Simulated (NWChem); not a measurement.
# One shape, several levels: C3H10AlN (SMILES CC[N](C)[AlH2])

Wanted: a comparison of 3 runs (HF/STO-3G, HF/3-21G, B3LYP/6-31G*) of C3H10AlN. 

The calculation is run with NWChem 7.3.0.

## Step 1: The structure to begin with

C3H10AlN: 15 atoms, total charge 0, spin state singlet. SMILES: `CC[N](C)[AlH2]`. The shape is that of a PBE0-D4/def2-TZVP optimisation. This is one conformer, not always the lowest.

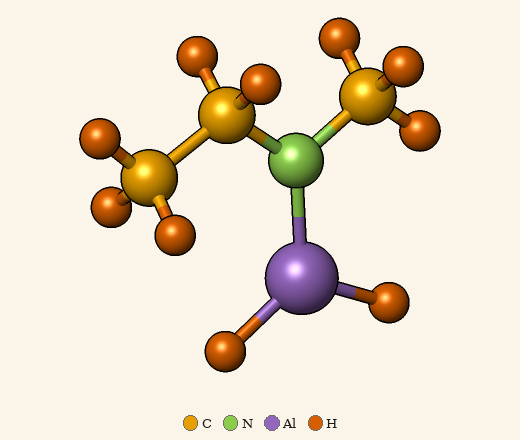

Viewed from a chosen angle; carbon amber, nitrogen green, aluminium purple, hydrogen orange.

## Step 2: Energy and gradient at HF/STO-3G (run 1)

Contents of struct.xyz:

```xyz
15
C3H10AlN
C      0.222400     1.450100    -1.273300
C      0.239200    -0.035300    -0.990500
N     -0.070000    -0.384900     0.377700
C     -0.032300    -1.818900     0.569400
Al    -0.463000     0.678700     1.747600
H      0.464700     1.632900    -2.322200
H      0.953900     1.983800    -0.661200
H     -0.759800     1.886100    -1.074100
H      1.228900    -0.441500    -1.253800
H     -0.473400    -0.538800    -1.663400
H     -0.265800    -2.078900     1.604200
H     -0.757900    -2.330500    -0.078600
H      0.959700    -2.230000     0.334400
H     -0.748100    -0.076000     3.111800
H     -0.520400     2.252500     1.601100
```

Contents of struct.nw:

```
start struct
title "C3H10AlN"
memory 2200 mb

geometry units angstroms noautosym nocenter noautoz
load format xyz struct.xyz
end

basis spherical bse
* library STO-3G
end

scf
thresh 1e-08
maxiter 80
print low
end

task scf gradient
```

Started as:

```sh
$ nwchem struct.nw > struct.out
```

Output:

```text
[...]
  functions       =    39
[...]
  wavefunction    = RHF
[...]
         Total SCF energy =   -410.818054708716
      One-electron energy =  -1020.754641454829
      Two-electron energy =    381.999221799586
 Nuclear repulsion energy =    227.937364946527
        Time for solution =      2.8s
[...]
                         RHF ENERGY GRADIENTS
    atom               coordinates                        gradient
                 x          y          z           x          y          z
   1 C       0.420275   2.740292  -2.406188    0.000055  -0.029926   0.006641
   2 C       0.452022  -0.066707  -1.871774   -0.005431   0.026939   0.016684
   3 N      -0.132281  -0.727356   0.713750    0.013291  -0.033494  -0.047134
   4 C      -0.061038  -3.437223   1.076010   -0.001774   0.019301   0.002359
   5 Al     -0.874943   1.282557   3.302485    0.004641  -0.008686  -0.016933
   6 H       0.878156   3.085734  -4.388322    0.001260   0.000508  -0.005346
   7 H       1.802610   3.748838  -1.249487    0.003668   0.003635   0.003755
   8 H      -1.435814   3.564212  -2.029755   -0.005303   0.003131   0.001577
   9 H       2.322284  -0.834314  -2.369338    0.002881  -0.003964   0.002310
  10 H      -0.894596  -1.018184  -3.143370   -0.003241  -0.004347   0.000818
  11 H      -0.502289  -3.928551   3.031498   -0.000728   0.000231   0.003049
[...]
```

It took 3.9 s on 1 thread of AMD EPYC 9R45 (Zen 5), shared host; peak memory 0.099 GiB.

## Step 3: Energy and forces at HF/3-21G (run 2)

Contents of run.nw:

```
START run
TITLE "C3H10AlN"
memory total 2200 mb

GEOMETRY units angstroms noautosym nocenter noautoz
 C        0.222400       1.450100      -1.273300
 C        0.239200      -0.035300      -0.990500
 N       -0.070000      -0.384900       0.377700
 C       -0.032300      -1.818900       0.569400
 Al      -0.463000       0.678700       1.747600
 H        0.464700       1.632900      -2.322200
 H        0.953900       1.983800      -0.661200
 H       -0.759800       1.886100      -1.074100
 H        1.228900      -0.441500      -1.253800
 H       -0.473400      -0.538800      -1.663400
 H       -0.265800      -2.078900       1.604200
 H       -0.757900      -2.330500      -0.078600
 H        0.959700      -2.230000       0.334400
 H       -0.748100      -0.076000       3.111800
 H       -0.520400       2.252500       1.601100
END

BASIS "ao basis" spherical bse
 C library 3-21G
 N library 3-21G
 Al library 3-21G
 H library 3-21G
END

SCF
 thresh 1e-08
 maxiter 80
 noprint "final vectors analysis"
END

TASK scf gradient
```

Started as:

```sh
$ nwchem run.nw > run.out
```

Output:

```text
[...]
  functions       =    69
[...]
  wavefunction    = RHF
[...]
         Total SCF energy =   -413.506375180377
      One-electron energy =  -1021.046859456062
      Two-electron energy =    379.603119329158
 Nuclear repulsion energy =    227.937364946527
        Time for solution =      3.2s
[...]
                         RHF ENERGY GRADIENTS
    atom               coordinates                        gradient
                 x          y          z           x          y          z
   1 C       0.420275   2.740292  -2.406188    0.000041  -0.017927   0.003954
   2 C       0.452022  -0.066707  -1.871774   -0.004772   0.015838   0.016419
   3 N      -0.132281  -0.727356   0.713750    0.003218  -0.010407  -0.010874
   4 C      -0.061038  -3.437223   1.076010   -0.000781   0.021447  -0.002202
   5 Al     -0.874943   1.282557   3.302485   -0.000143  -0.000815   0.000839
   6 H       0.878156   3.085734  -4.388322    0.001189   0.000490  -0.005044
   7 H       1.802610   3.748838  -1.249487    0.003726   0.003438   0.003696
   8 H      -1.435814   3.564212  -2.029755   -0.005323   0.002927   0.001508
   9 H       2.322284  -0.834314  -2.369338    0.005766  -0.003494  -0.001211
  10 H      -0.894596  -1.018184  -3.143370   -0.004232  -0.004085  -0.003630
  11 H      -0.502289  -3.928551   3.031498   -0.001481  -0.000207   0.006275
[...]
```

It took 4.5 s on 1 thread of AMD EPYC 9R45 (Zen 5), shared host; peak memory 0.099 GiB.

## Step 4: Energy and forces at B3LYP/6-31G(d) (Cartesian functions) (run 3)

Contents of test.nw:

```
start test
memory 2200 mb

geometry units angstroms noautosym nocenter noautoz
  C        0.222400       1.450100      -1.273300
  C        0.239200      -0.035300      -0.990500
  N       -0.070000      -0.384900       0.377700
  C       -0.032300      -1.818900       0.569400
  Al      -0.463000       0.678700       1.747600
  H        0.464700       1.632900      -2.322200
  H        0.953900       1.983800      -0.661200
  H       -0.759800       1.886100      -1.074100
  H        1.228900      -0.441500      -1.253800
  H       -0.473400      -0.538800      -1.663400
  H       -0.265800      -2.078900       1.604200
  H       -0.757900      -2.330500      -0.078600
  H        0.959700      -2.230000       0.334400
  H       -0.748100      -0.076000       3.111800
  H       -0.520400       2.252500       1.601100
end

basis
  * library 6-31G*
end

dft
  xc b3lyp
  grid fine
  convergence energy 1e-08
  iterations 100
  mulliken
  print medium
end

task dft gradient
```

Started as:

```sh
$ nwchem test.nw > test.out
```

Output (excerpt; [...] marks lines left out):

```text
[...]
          Wavefunction type:  closed shell.
          No. of atoms     :    15
          No. of electrons :    48
[...]
          Charge           :     0
          Spin multiplicity:     1
[...]
          AO basis - number of functions:    99
[...]
              XC Information
              --------------
                         B3LYP Method XC Potential
                     Hartree-Fock (Exact) Exchange  0.200
                        Slater Exchange Functional  0.800 local
                    Becke 1988 Exchange Functional  0.720 non-local
              Lee-Yang-Parr Correlation Functional  0.810
                  VWN I RPA Correlation Functional  0.190 local
[...]
 d= 0,ls=0.0,diis     1   -417.4720914855 -6.45D+02  1.03D-02  5.89D-01     2.4
[...]
 d= 0,ls=0.0,diis     8   -417.5338761778  7.21D-09  3.11D-06  2.10D-07    15.7
         Total DFT energy =     -417.533876177846
      One electron energy =    -1024.417043589492
           Coulomb energy =      424.594225332882
    Exchange-Corr. energy =      -45.648422867763
 Nuclear repulsion energy =      227.937364946527
[...]
      Total Density - Mulliken Population Analysis
     ---------------------------------------------
[...]
  wavefunction    = closed shell
                         DFT ENERGY GRADIENTS
    atom               coordinates                        gradient
                 x          y          z           x          y          z
   1 C       0.420275   2.740292  -2.406188   -0.000173  -0.004823   0.001744
   2 C       0.452022  -0.066707  -1.871774   -0.001189   0.001922   0.004817
   3 N      -0.132281  -0.727356   0.713750    0.000309  -0.000357  -0.001237
   4 C      -0.061038  -3.437223   1.076010    0.000022   0.006519  -0.001885
   5 Al     -0.874943   1.282557   3.302485    0.001858  -0.004664  -0.006520
   6 H       0.878156   3.085734  -4.388322   -0.000527  -0.000696   0.002361
   7 H       1.802610   3.748838  -1.249487   -0.001420  -0.001202  -0.000769
   8 H      -1.435814   3.564212  -2.029755    0.001756  -0.001017  -0.000014
   9 H       2.322284  -0.834314  -2.369338   -0.001637   0.000728   0.000696
  10 H      -0.894596  -1.018184  -3.143370    0.000999   0.000857   0.001314
  11 H      -0.502289  -3.928551   3.031498    0.000312   0.000729  -0.001417
[...]
```

Wall time 21 s (1 thread of AMD EPYC 9R45 (Zen 5), shared host); peak memory 0.13 GiB.

## Step 5: All runs side by side

```csv
run,level,Cartesian functions,iteration cap,energy (Eh),largest force (eV/Å),wall time
1,HF/STO-3G,no,80,-410.818055,3.051,3.9 s
2,HF/3-21G,no,80,-413.506375,1.198,4.5 s
3,B3LYP/6-31G* (Cartesian functions),yes,100,-417.533876,0.423,21 s
```

## Step 6: Outcome

| quantity | value |
| --- | --- |
| run 3: total energy | -417.53388 Eh |
| run 3: dipole moment | 1.41 D |
| run 3: HOMO energy | -6.09 eV |
| run 3: LUMO energy | -0.76 eV |
| run 3: HOMO–LUMO gap | 5.33 eV |
| run 3: largest force on an atom | 0.423 eV/Å |

In words: In run 1 the basis is minimal, so the values are rough. All runs together took 29 s, the longest 21 s.
